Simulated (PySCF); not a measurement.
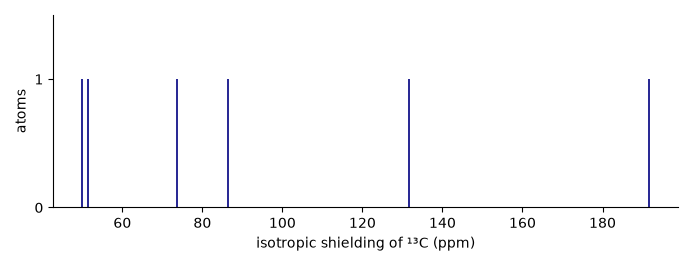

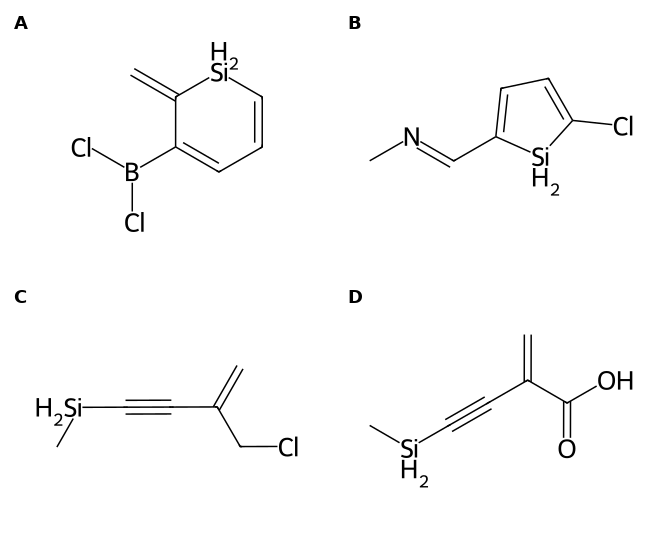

The sticks are computed shieldings of one of the molecules, for one fixed geometry (GFN2-xTB) with near-equal lines merged to their mean. Low shielding means a high chemical shift. Method: GIAO PBE0/pcSseg-1 NMR shielding, non-relativistic, gas phase (PySCF 2.14.0).

> Match the spectrum to a structure.

C, `C=C(C#C[SiH2]C)CCl`. Its 6 C atoms give lines at 49.8, 51.5, 73.5, 86.3, 131.8, 191.7 ppm.

The geometry is semi-empirical. Around B, Si such bond lengths and angles can be off by a tenth of an ångström or more and by several degrees, and values that hang on the shape move with them.

Cost: 4 timed runs behind this (PBE0/pcSseg-1 NMR shielding; inputs of 17 atoms) needed 27 to 82 s of wall time each, on one thread of Arm Neoverse V1 or Arm Neoverse V2. The hosts were shared with other jobs, which can slow a run.
